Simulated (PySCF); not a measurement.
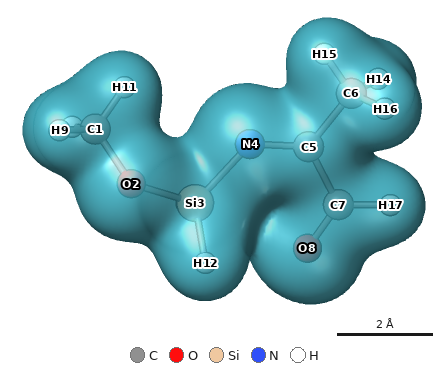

C4H9NO2Si. Isosurface of the electron density at 0.1 e/Å³ (cyan), seen at a tilt.

Geometry: GFN2-xTB.

Method: PySCF, PBE0/pcSseg-1, SCF density, gas phase, non-relativistic.

```xyz
17

C     3.0896    0.3183    0.6796
O     2.4280   -0.4756   -0.2552
Si    0.9310   -1.1014   -0.1987
N    -0.1586    0.2439   -0.0068
C    -1.3992    0.2536   -0.2081
C    -2.2354    1.4796   -0.0373
C    -2.1030   -0.9937   -0.6359
O    -1.5309   -2.0487   -0.7135
H     4.0278    0.6561    0.2358
H     3.3090   -0.2567    1.5834
H     2.4843    1.1847    0.9544
H     0.9500   -1.7328   -1.5040
H     0.7294   -1.9603    0.9682
H    -3.0237    1.2957    0.6913
H    -1.6193    2.3098    0.2941
H    -2.7082    1.7345   -0.9850
H    -3.1777   -0.8949   -0.8723
```

**How is the density connected at this value?**

At this value the surface is in one piece. It bridges the sampled C–O (1.20 Å), C–N (1.26 Å), C–C (1.49 Å) and Si–O (1.62 Å) contacts, where the density stays above the isovalue. On the grid the lowest density along these lines, outside the cores, is 2.9 e/Å³ (C–O, 1.20 Å), 2.7 e/Å³ (C–N, 1.26 Å), 1.8 e/Å³ (C–C, 1.49 Å) and 1 e/Å³ (Si–O, 1.62 Å).

The PBE0/pcSseg-1 NMR shielding run behind this (17 atoms in its input) took 73 s of wall time on one thread of Arm Neoverse N1, with a peak memory of 0.84 GiB. The host was shared with other jobs, which can slow a run.
